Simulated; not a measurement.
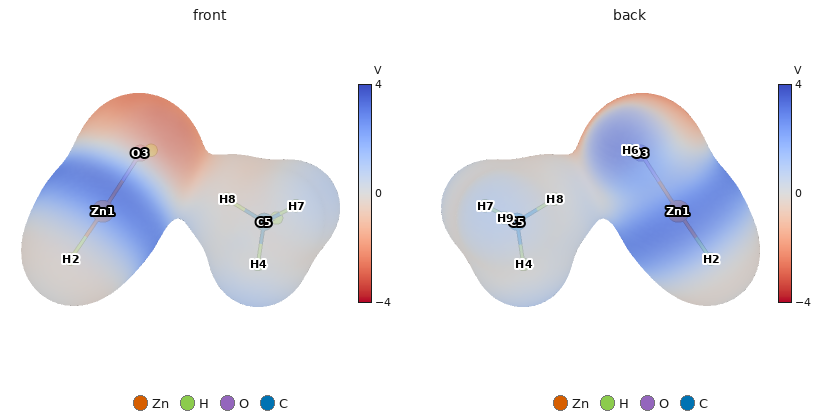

Figure 1: H₂OZn···CH₄. The electrostatic potential painted on the density surface at 0.004 e/bohr³, seen from the front and from behind; the colour scale runs from red (negative) to blue (positive).

Method: UKS PBE0/def2-SVP.

Input file:

```
crystal:
  periodic: [false, false, false]
  atoms:
    - { symbol: Zn, position_ang: [-1.210061, -0.497556, -1.047242] }
    - { symbol: H, position_ang: [-0.039131, -1.460579, -1.228673] }
    - { symbol: O, position_ang: [-2.50263, 0.668233, -0.711083] }
    - { symbol: H, position_ang: [1.079193, -0.582335, 0.079643] }
    - { symbol: C, position_ang: [1.38202, 0.096672, 0.87339] }
    - { symbol: H, position_ang: [-3.161002, 0.785645, -1.402] }
    - { symbol: H, position_ang: [1.131909, -0.341354, 1.849704] }
    - { symbol: H, position_ang: [0.854853, 1.056438, 0.764605] }
    - { symbol: H, position_ang: [2.464748, 0.274935, 0.821557] }
magnetization:
  spin_polarized: true
basis:
  gaussian: { orbitals: def2-SVP }
hamiltonian:
  xc: pbe0
relax:
  f_tol: 0.03
  max_steps: 50
output:
  orbitals: {}
```

Command:

```sh
dft run input.yaml --threads 2 --pin off --max-ram 3072MiB --backend cpu --events-out ev --progress --plain --runs-dir out
```

The fields are those of the relaxed geometry.

Which sites attract a positive test charge, and which a negative one?

Answer. A positive charge is drawn to the negative regions and a negative charge to the positive ones. The most negative region (about −2.3 V, or −53 kcal/mol for a unit charge) lies over O3, the most positive (about +3.0 V, or +69 kcal/mol for a unit charge) over Zn1. O3 is a likely acceptor of a hydrogen bond.

The PBE0/def2-SVP relaxation behind this (9 atoms in its input) took 1.9 min of wall time on 2 threads of Arm Neoverse V1, with a peak memory of 0.25 GiB. The host was shared, so the time is rough. The program was a development build.
